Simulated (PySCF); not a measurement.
# CH₄BN− (doublet): open-shell or spin-flip excitations

Wanted: open-shell or spin-flip excitations for CH₄BN− (doublet) (`[H]/N=C/[BH2-]`).

Programs: PySCF 2.14.0, with routines of our own; each step states its level. All values are computed. Atoms count from 0.

## 1. The starting structure

7 atoms, charge -1, multiplicity 2; geometry from: GFN2-xTB.

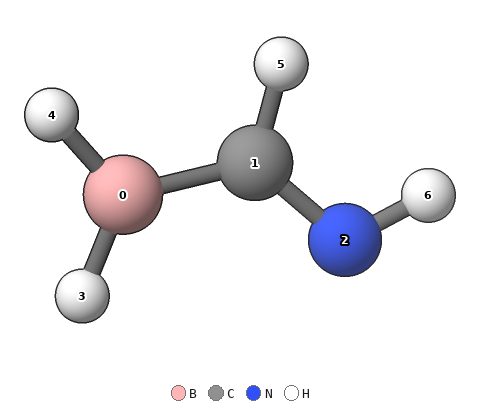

The starting geometry (boron pink, carbon grey, nitrogen blue, hydrogen white).

## 2. Open-shell or spin-flip excitations: unrestricted TDDFT CAM-B3LYP/def2-SVPD in tetrahydrofuran

Job settings and geometry (Å):

```
{"job": {"kind": "uabs", "xc": "CAM-B3LYP", "basis": "def2-SVPD", "nstates": 10, "tda": false, "solvent": "tetrahydrofuran", "pol": false}, "charge": -1, "multiplicity": 2}
B     -1.112214    -0.142623     0.001161
C      0.340306     0.201290    -0.002693
N      1.363891    -0.660189    -0.025886
H     -1.529739    -1.263079    -0.015477
H     -1.930236     0.746693     0.022844
H      0.597785     1.295344     0.016137
H      2.273541    -0.172532    -0.023163
```

With the program's defaults for keys left out, this is: unrestricted TDDFT CAM-B3LYP/def2-SVPD, vertical, IEF-PCM tetrahydrofuran (non-equilibrium linear response), core orbitals frozen in the response.

On the command line:

```sh
$ OMP_NUM_THREADS=1 python excited_run.py task.json out
```

One launch serves the whole session: the jobs run in the order shown.

The log of the run:

```text
coarse grid: 5720 points
cycle   1  E = -119.9373769118  dE = -3.279e-02  |g| = 2.928e-01  |ddm| = 2.403e+00
cycle   2  E = -119.9432521293  dE = -5.875e-03  |g| = 3.289e-01  |ddm| = 2.412e+00
cycle   3  E = -119.9934903829  dE = -5.024e-02  |g| = 4.615e-02  |ddm| = 1.220e+00
cycle   4  E = -119.9947554343  dE = -1.265e-03  |g| = 2.118e-02  |ddm| = 1.537e-01
cycle   5  E = -119.9950826779  dE = -3.272e-04  |g| = 7.332e-03  |ddm| = 3.932e-02
cycle   6  E = -119.9951573693  dE = -7.469e-05  |g| = 3.860e-03  |ddm| = 1.757e-02
cycle   7  E = -119.9952009998  dE = -4.363e-05  |g| = 1.494e-03  |ddm| = 1.852e-02
cycle   8  E = -119.9952087723  dE = -7.773e-06  |g| = 3.307e-04  |ddm| = 1.412e-02
final grid: 54896 points
cycle   9  E = -120.0151737485  dE = -1.202e-05  |g| = 1.541e-03  |ddm| = 2.180e-02
cycle  10  E = -120.0151736233  dE =  1.251e-07  |g| = 1.844e-03  |ddm| = 1.168e-02
cycle  11  E = -120.0151752141  dE = -1.591e-06  |g| = 2.019e-04  |ddm| = 4.788e-03
cycle  12  E = -120.0151752479  dE = -3.381e-08  |g| = 1.297e-04  |ddm| = 9.355e-04
cycle  13  E = -120.0151752694  dE = -2.150e-08  |g| = 4.247e-05  |ddm| = 3.702e-04
cycle  14  E = -120.0151752759  dE = -6.510e-09  |g| = 1.629e-05  |ddm| = 2.276e-04
cycle  15  E = -120.0151752770  dE = -1.061e-09  |g| = 4.754e-06  |ddm| = 1.072e-04
cycle  16  E = -120.0151752771  dE = -8.055e-11  |g| = 1.784e-06  |ddm| = 5.589e-05
converged SCF energy = -120.0151752771

<S^2> of the reference = 0.7642 (exact 0.7500)

Excitations
state   eV       nm        f      <S^2>   main configurations
  1   3.3260    372.8   0.00001   0.837   Hb->Lb 0.90
  2   3.5948    344.9   0.02319   0.776   Ha->La 0.86, Ha->L+1a 0.08
  3   3.8140    325.1   0.11228   0.761   Ha->L+2a 0.87, H-1b->Lb 0.11
  4   4.3551    284.7   0.00994   0.774   Ha->L+1a 0.89, Ha->La 0.09
  5   4.8538    255.4   0.24645   0.955   H-1b->Lb 0.76, Ha->L+2a 0.09
  6   5.3398    232.2   0.00114   0.823   H-2b->Lb 0.46, Ha->L+3a 0.43
  7   5.3659    231.1   0.00110   0.820   H-2b->Lb 0.48, Ha->L+3a 0.45
  8   5.5972    221.5   0.04522   0.786   Ha->L+4a 0.87, Ha->L+3a 0.09
  9   5.8973    210.2   0.00610   0.943   H-3b->Lb 0.78, Ha->L+5a 0.10
 10   5.9489    208.4   0.00170   2.574   Hb->L+1b 0.37, Hb->L+2b 0.36, H-1a->L+1a 0.10, H-1a->La 0.09
```

Run time: 7.5 s. Hardware: 1 thread of Intel Xeon Platinum 8488C, shared host; peak memory 0.4 GiB.

Key values:

```csv
quantity,value
⟨S²⟩,0.764
```

Löwdin spin populations:

```csv
atom,value (e)
B0,0.37
C1,0.15
N2,0.37
H3,0.04
H4,0.04
H5,0.01
H6,0.01
```

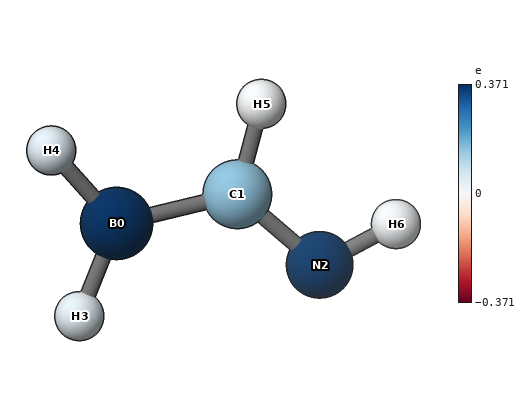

Löwdin spin populations, as colours on the atoms.

With diffuse functions Löwdin's scheme smears the spin, so small populations can have the wrong sign.

## 3. Open-shell or spin-flip excitations: unrestricted TDDFT CAM-B3LYP/def2-SVPD

Job settings and geometry (Å):

```
{"job": {"kind": "uabs", "xc": "CAM-B3LYP", "basis": "def2-SVPD", "nstates": 10, "tda": false}, "charge": -1, "multiplicity": 2}
B     -1.112214    -0.142623     0.001161
C      0.340306     0.201290    -0.002693
N      1.363891    -0.660189    -0.025886
H     -1.529739    -1.263079    -0.015477
H     -1.930236     0.746693     0.022844
H      0.597785     1.295344     0.016137
H      2.273541    -0.172532    -0.023163
```

With the program's defaults for keys left out, this is: unrestricted TDDFT CAM-B3LYP/def2-SVPD, vertical, gas phase, core orbitals frozen in the response.

The log of the run:

```text
coarse grid: 5720 points
cycle   1  E = -119.8434381518  dE =  6.095e-02  |g| = 3.120e-01  |ddm| = 2.400e+00
cycle   2  E = -119.8389230617  dE =  4.515e-03  |g| = 3.821e-01  |ddm| = 2.776e+00
cycle   3  E = -119.9087075885  dE = -6.978e-02  |g| = 5.126e-02  |ddm| = 1.473e+00
cycle   4  E = -119.9102274515  dE = -1.520e-03  |g| = 2.515e-02  |ddm| = 1.579e-01
cycle   5  E = -119.9106520465  dE = -4.246e-04  |g| = 8.005e-03  |ddm| = 5.230e-02
cycle   6  E = -119.9107349089  dE = -8.286e-05  |g| = 4.188e-03  |ddm| = 2.081e-02
cycle   7  E = -119.9107794027  dE = -4.449e-05  |g| = 1.530e-03  |ddm| = 1.952e-02
cycle   8  E = -119.9107867788  dE = -7.376e-06  |g| = 3.692e-04  |ddm| = 1.221e-02
final grid: 54896 points
cycle   9  E = -119.9307920860  dE = -1.194e-05  |g| = 1.599e-03  |ddm| = 2.257e-02
cycle  10  E = -119.9307917709  dE =  3.151e-07  |g| = 2.026e-03  |ddm| = 1.191e-02
cycle  11  E = -119.9307937320  dE = -1.961e-06  |g| = 2.310e-04  |ddm| = 5.561e-03
cycle  12  E = -119.9307937796  dE = -4.758e-08  |g| = 1.479e-04  |ddm| = 7.607e-04
cycle  13  E = -119.9307938130  dE = -3.341e-08  |g| = 5.319e-05  |ddm| = 4.047e-04
cycle  14  E = -119.9307938230  dE = -9.947e-09  |g| = 1.905e-05  |ddm| = 2.756e-04
cycle  15  E = -119.9307938242  dE = -1.210e-09  |g| = 5.792e-06  |ddm| = 1.298e-04
cycle  16  E = -119.9307938243  dE = -1.029e-10  |g| = 2.342e-06  |ddm| = 4.865e-05
converged SCF energy = -119.9307938243

Static polarisability (au): isotropic 56.875, principal 41.303 50.520 78.801

<S^2> of the reference = 0.7651 (exact 0.7500)

Excitations
state   eV       nm        f      <S^2>   main configurations
  1   2.7879    444.7   0.01365   0.776   Ha->La 0.88, Ha->L+1a 0.10
  2   3.2859    377.3   0.00122   0.846   Hb->Lb 0.92
  3   3.3963    365.1   0.00424   0.774   Ha->L+1a 0.88, Ha->La 0.10
  4   3.8178    324.8   0.08001   0.760   Ha->L+2a 0.82, H-1b->Lb 0.14
  5   4.6489    266.7   0.00594   0.792   Ha->L+3a 0.96
  6   4.9396    251.0   0.18947   0.994   H-1b->Lb 0.68, Ha->L+2a 0.12
  7   5.1139    242.4   0.01264   2.553   Hb->L+2b 0.48, Hb->L+1b 0.21, H-1a->L+1a 0.14
  8   5.1328    241.6   0.02546   0.783   Ha->L+4a 0.95
  9   5.3724    230.8   0.00114   0.860   H-2b->Lb 0.90
 10   5.5096    225.0   0.02047   0.954   H-1a->L+1a 0.47, H-1a->La 0.25, Hb->L+2b 0.11, Hb->L+1b 0.10
```

Run time: 8.7 s. Hardware: 1 thread of Intel Xeon Platinum 8488C, shared host; peak memory 0.4 GiB.

In short:

```csv
quantity,value
⟨S²⟩,0.765
```

## 4. Open-shell or spin-flip excitations: unrestricted TDA M06/6-31+G*

Settings changed since step 3:

```diff
@@ -1,2 +1,2 @@
-{"job": {"kind": "uabs", "xc": "CAM-B3LYP", "basis": "def2-SVPD", "nstates": 10, "tda": false}, "charge": -1, "multiplicity": 2}
+{"job": {"kind": "uabs", "xc": "M06", "basis": "6-31+G*", "nstates": 6, "tda": true}, "charge": -1, "multiplicity": 2}
 B     -1.112214    -0.142623     0.001161
```

With the program's defaults for keys left out, this is: unrestricted TDA M06/6-31+G*, vertical, gas phase, core orbitals frozen in the response.

The log of the run:

```text
coarse grid: 25368 points
cycle   1  E = -119.9065559076  dE =  1.078e-01  |g| = 3.492e-01  |ddm| = 1.671e+00
cycle   2  E = -119.5987036010  dE =  3.079e-01  |g| = 7.149e-01  |ddm| = 5.301e+01
cycle   3  E = -119.9858227263  dE = -3.871e-01  |g| = 1.097e-01  |ddm| = 5.289e+01
cycle   4  E = -119.9905963886  dE = -4.774e-03  |g| = 5.732e-02  |ddm| = 2.080e-01
cycle   5  E = -119.9926841799  dE = -2.088e-03  |g| = 1.376e-02  |ddm| = 1.321e-01
cycle   6  E = -119.9928092657  dE = -1.251e-04  |g| = 6.373e-03  |ddm| = 2.484e-02
cycle   7  E = -119.9928529978  dE = -4.373e-05  |g| = 2.669e-03  |ddm| = 1.333e-02
cycle   8  E = -119.9928643443  dE = -1.135e-05  |g| = 8.529e-04  |ddm| = 7.859e-03
cycle   9  E = -119.9928657048  dE = -1.361e-06  |g| = 2.013e-04  |ddm| = 3.357e-03
final grid: 54896 points
cycle  10  E = -119.9925056096  dE = -3.835e-06  |g| = 1.224e-03  |ddm| = 5.372e-03
cycle  11  E = -119.9925053486  dE =  2.611e-07  |g| = 1.416e-03  |ddm| = 2.536e-03
cycle  12  E = -119.9925063232  dE = -9.746e-07  |g| = 4.289e-04  |ddm| = 1.927e-03
cycle  13  E = -119.9925064130  dE = -8.979e-08  |g| = 8.370e-05  |ddm| = 5.877e-04
cycle  14  E = -119.9925064175  dE = -4.537e-09  |g| = 2.927e-05  |ddm| = 1.331e-04
cycle  15  E = -119.9925064185  dE = -1.008e-09  |g| = 1.573e-05  |ddm| = 8.061e-05
cycle  16  E = -119.9925064188  dE = -2.425e-10  |g| = 5.289e-06  |ddm| = 5.214e-05
converged SCF energy = -119.9925064188

Static polarisability (au): isotropic 66.069, principal 48.539 63.858 85.810

<S^2> of the reference = 0.7596 (exact 0.7500)

Excitations
state   eV       nm        f      <S^2>   main configurations
  1   1.3242    936.3   0.01556   0.764   Ha->La 0.99
  2   2.1050    589.0   0.00187   0.765   Ha->L+1a 0.97
  3   2.3513    527.3   0.00054   0.764   Ha->L+2a 0.95
  4   2.3544    526.6   0.06371   0.769   Ha->L+3a 0.95
  5   2.5919    478.4   0.02792   0.764   Ha->L+4a 0.92
  6   3.2251    384.4   0.00015   0.811   Hb->L+1b 0.87, Hb->L+5b 0.09
```

Run time: 8.6 s. Hardware: 1 thread of Intel Xeon Platinum 8488C, shared host; peak memory 0.41 GiB.

Warnings kept with the result: the highest occupied orbital has positive energy: the anion is not bound at this level.

In short:

```csv
quantity,value
⟨S²⟩,0.760
```

## 5. Open-shell or spin-flip excitations: unrestricted TDA X3LYP/def2-SVPD

Settings changed since step 4:

```diff
@@ -1,2 +1,2 @@
-{"job": {"kind": "uabs", "xc": "M06", "basis": "6-31+G*", "nstates": 6, "tda": true}, "charge": -1, "multiplicity": 2}
+{"job": {"kind": "uabs", "xc": "X3LYP", "basis": "def2-SVPD", "nstates": 2, "tda": true}, "charge": -1, "multiplicity": 2}
 B     -1.112214    -0.142623     0.001161
```

Method: unrestricted TDA X3LYP/def2-SVPD, vertical, gas phase, core orbitals frozen in the response.

The log of the run:

```text
coarse grid: 5720 points
cycle   1  E = -119.8445487728  dE =  5.059e-02  |g| = 3.374e-01  |ddm| = 2.465e+00
cycle   2  E = -119.7588854882  dE =  8.566e-02  |g| = 5.473e-01  |ddm| = 4.116e+00
cycle   3  E = -119.9205854731  dE = -1.617e-01  |g| = 9.097e-02  |ddm| = 2.880e+00
cycle   4  E = -119.9252122140  dE = -4.627e-03  |g| = 3.366e-02  |ddm| = 2.476e-01
cycle   5  E = -119.9257598163  dE = -5.476e-04  |g| = 1.207e-02  |ddm| = 7.870e-02
cycle   6  E = -119.9258558159  dE = -9.600e-05  |g| = 3.717e-03  |ddm| = 2.116e-02
cycle   7  E = -119.9258752487  dE = -1.943e-05  |g| = 1.329e-03  |ddm| = 1.144e-02
cycle   8  E = -119.9258791136  dE = -3.865e-06  |g| = 3.584e-04  |ddm| = 8.275e-03
final grid: 54896 points
cycle   9  E = -119.9453232454  dE = -1.384e-05  |g| = 2.500e-03  |ddm| = 3.459e-02
cycle  10  E = -119.9453171754  dE =  6.070e-06  |g| = 4.271e-03  |ddm| = 2.175e-02
cycle  11  E = -119.9453266928  dE = -9.517e-06  |g| = 4.940e-04  |ddm| = 1.350e-02
cycle  12  E = -119.9453268130  dE = -1.202e-07  |g| = 1.401e-04  |ddm| = 1.017e-03
cycle  13  E = -119.9453268269  dE = -1.383e-08  |g| = 4.610e-05  |ddm| = 3.279e-04
cycle  14  E = -119.9453268291  dE = -2.260e-09  |g| = 1.764e-05  |ddm| = 1.452e-04
cycle  15  E = -119.9453268296  dE = -4.625e-10  |g| = 7.648e-06  |ddm| = 7.439e-05
converged SCF energy = -119.9453268296

Static polarisability (au): isotropic 57.796, principal 42.443 51.800 79.146

<S^2> of the reference = 0.7601 (exact 0.7500)

Excitations
state   eV       nm        f      <S^2>   main configurations
  1   2.4875    498.4   0.01230   0.766   Ha->La 0.97
  2   3.0001    413.3   0.00451   0.765   Ha->L+1a 0.97
```

Wall time 5.1 s (1 thread of Intel Xeon Platinum 8488C, shared host); peak memory 0.41 GiB.

Warnings kept with the result: the highest occupied orbital has positive energy: the anion is not bound at this level.

Key values:

```csv
quantity,value
⟨S²⟩,0.760
```

## 6. Summary of results

| quantity | value |
| --- | --- |
| lowest and brightest state of nearly pure spin, of 10 (step 2, unrestricted TDDFT CAM-B3LYP/def2-SVPD in tetrahydrofuran) | 3.33 eV; 3.81 eV, f = 0.112 |
| lowest and brightest state of nearly pure spin, of 10 (step 3, unrestricted TDDFT CAM-B3LYP/def2-SVPD) | 2.79 eV; 3.82 eV, f = 0.080 |
| lowest and brightest state of nearly pure spin, of 6 (step 4, unrestricted TDA M06/6-31+G*) | 1.32 eV; 2.35 eV, f = 0.064 |
| lowest and brightest state of nearly pure spin, of 2 (step 5, unrestricted TDA X3LYP/def2-SVPD) | 2.49 eV; 2.49 eV, f = 0.012 |

In words: States whose ⟨S²⟩ lies well above the reference's are mixtures of spin states, an artefact of the unrestricted response, and are left out of the summary. For an anion in the gas phase, states above the energy of detachment are held by the basis alone, so excitations and responses hang on it. The lowest state of nearly pure spin runs from 1.32 to 3.33 eV over the runs.
